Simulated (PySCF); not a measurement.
## Run report: SiH3, single-point calculation

The run: single-point calculation of SiH3, multiplicity 2, SMILES [SiH3]. Method and program: UHF-CCSD(T), frozen core/def2-QZVPP (PySCF 2.14.0).

The geometry comes from this level: PBE0-D4/def2-TZVPP.

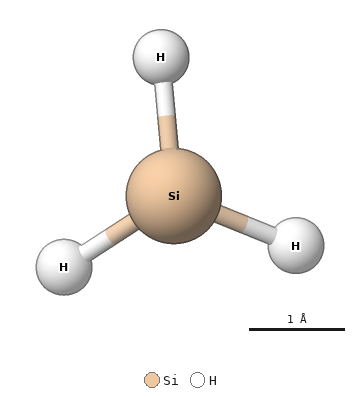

*The structure as given in the input (ball-and-stick view, seen on its broad side).*

Bond lengths as drawn: H–Si 1.49 Å.

Summary

- outcome: converged
- total energy: −7913.0596 eV
- mean-field energy: −7908.8930 eV
- CCSD correlation: −4.0586 eV
- (T) correction: −0.1081 eV
- T1 diagnostic: 0.016
- ⟨S²⟩: 0.755
- SCF solution under orbital rotations: stable
- hardware: 2 threads of Intel Xeon @ 2.50GHz (Skylake/Cascade Lake), 189 GiB of memory available, shared host
- wall time: 11 min (CPU time 19 min)
- peak memory: 2.8 GiB

The input
```python
import json, numpy as np
from pyscf import gto, scf, dft, mp, cc, lib
mol = gto.M(atom="""
Si    -0.001187     0.000210     0.131003
H     -0.564787     1.296353    -0.327000
H      1.409863    -0.157030    -0.306730
H     -0.836096    -1.140530    -0.326201
""", basis='def2-QZVPP', charge=0, spin=1, verbose=3, max_memory=4000)
def mean_field(mol):
    mf = scf.UHF(mol)
    mf.conv_tol = 1e-10; mf.chkfile = None; mf.max_cycle = 100
    return mf
last = {}
def solved(mol):
    mf = mean_field(mol); mf.kernel(last.get('dm'))
    if not mf.converged: mf = mf.newton().run(mf.mo_coeff, mf.mo_occ).undo_soscf()
    for _ in range(2 if mol.verbose or not last else 0):   # follow an internal instability downhill
        mo, _, stable, _ = mf.stability(return_status=True)
        if stable: break
        mf.kernel(mf.make_rdm1(mo, mf.mo_occ))
        if not mf.converged: mf = mf.newton().run(mf.mo_coeff, mf.mo_occ).undo_soscf()
    assert mf.converged
    last['dm'] = mf.make_rdm1()
    return mf
out = {}
def energy(mol, gradient=False):
    mf = out['mf'] = solved(mol)
    c = cc.CCSD(mf, frozen=5).run(conv_tol=1e-8); t = c.ccsd_t()
    out.update(mp2=c.emp2, ccsd=c.e_corr, triples=t, t1=float(np.sqrt(sum((a ** 2).sum() for a in ([c.t1] if c.t1.__class__ is np.ndarray else c.t1)) / (mol.nelectron - 10)) * 2 ** -.5))
    e = c.e_tot + t
    out.update(e=e, ref=mf.e_tot)
    if not gradient: return e
    from pyscf.cc import uccsd_t_lambda as L; from pyscf.grad import uccsd_t as G
    l1, l2 = L.kernel(c, c.ao2mo(), c.t1, c.t2)[1:]
    return e, G.Gradients(c).kernel(c.t1, c.t2, l1, l2)
print('Total energy: %.8f Eh' % energy(mol))
mf = out.pop('mf')
print('MP2 %.8f  CCSD %.8f  (T) %.8f Eh;  T1 diagnostic %.4f' % (out['mp2'], out['ccsd'], out['triples'], out['t1']))
out['s2'] = mf.spin_square()[0]
out['x'] = mol.atom_coords(unit='angstrom').tolist()
json.dump(out, open('result.json', 'w'))
```

Launched with:
```bash
OMP_NUM_THREADS=2 python input.py
```

The program's output
```
WARN: HOMO -0.122577677033149 >= LUMO -0.122577677033149
converged SCF energy = -290.646456462559  <S^2> = 0.75517351  2S+1 = 2.0051668
<class 'pyscf.scf.uhf.UHF'> wavefunction is stable in the internal stability analysis
E(UCCSD) = -290.7956057561084  E_corr = -0.1491492935496173
UCCSD(T) correction = -0.00397177099723362
Total energy: -290.79957753 Eh
MP2 -0.12471667  CCSD -0.14914929  (T) -0.00397177 Eh;  T1 diagnostic 0.0156
```
